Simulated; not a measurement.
# How the atoms sit in Rb₃Sb

Rb₃Sb (space group I4/mcm, No. 140), with a = 9.725 Å and c = 14.202 Å. The picture shows the structure after relaxing cell and atoms with PBEsol.

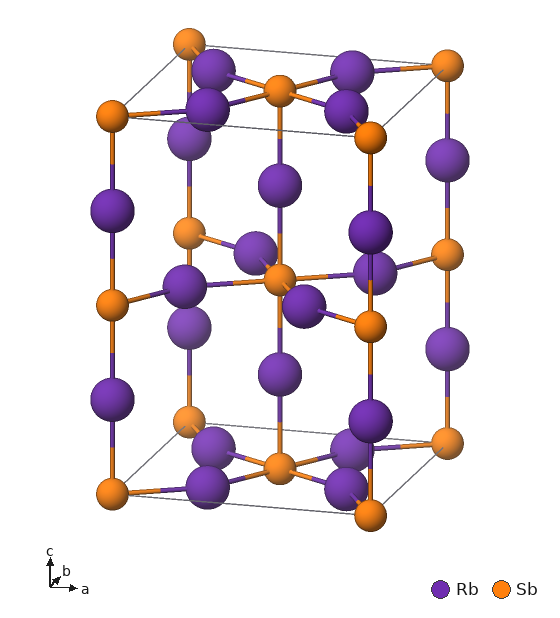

Of the 12 Rb atoms in the cell, 4 have two Sb neighbours, 3.55 Å away, in a straight line. The other 8 have two Sb neighbours, 3.55 Å away. Each Sb is bound to six Rb. Taken together, the bonds run through the whole crystal in three dimensions.

The conventional cell holds 4 formula units in 1343.0 Å³, which makes a density of 1.87 g/cm³. This arrangement was built for the calculation; it isn't taken from a measured crystal.

The run (cell relaxation, PBEsol, Rb3Sb, 8 atoms, k-mesh 6×6×6, cutoff 420 eV) took 2.7 min on 4 threads of Arm Neoverse V1, shared host.
